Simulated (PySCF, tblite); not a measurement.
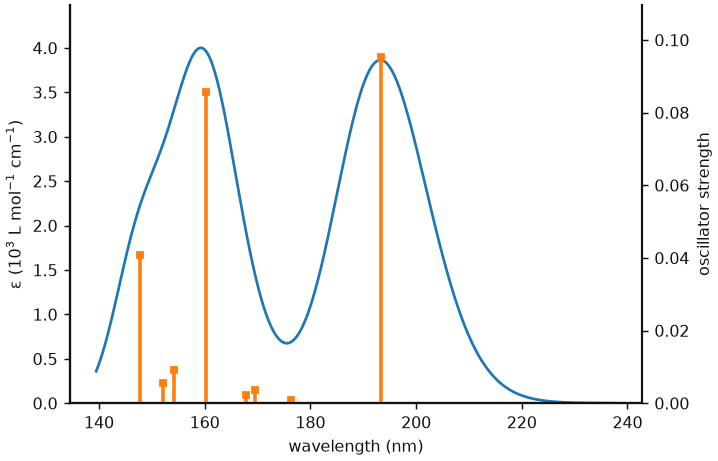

Vertical TDDFT excitations, ωB97X-D/def2-SVPD in PySCF 2.14.0, at a GFN2-xTB geometry (a minimum by its frequencies), gas phase. Only the first 8 singlet excitations are included; each is broadened by a Gaussian of 1/e half-width 0.40 eV. Sticks give oscillator strengths (right axis).

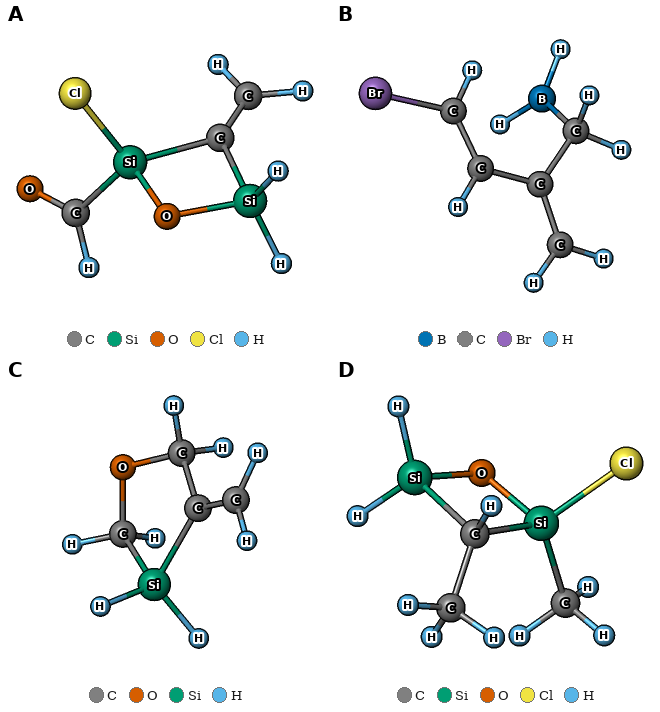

Whose absorption spectrum is this? Choose among the lettered structures.

Structure D, C₃H₉ClOSi₂, SMILES C[C@@H]1[SiH2]O[Si@@]1(C)Cl. Its lowest singlet lies at 6.41 eV (f = 0.095) and the brightest of those computed is S1 at 6.41 eV (193 nm), f = 0.095, mainly HOMO → LUMO (94 %).

Note: the tight-binding geometry is rougher than a DFT one and adds to the error; core orbitals are frozen in the response.
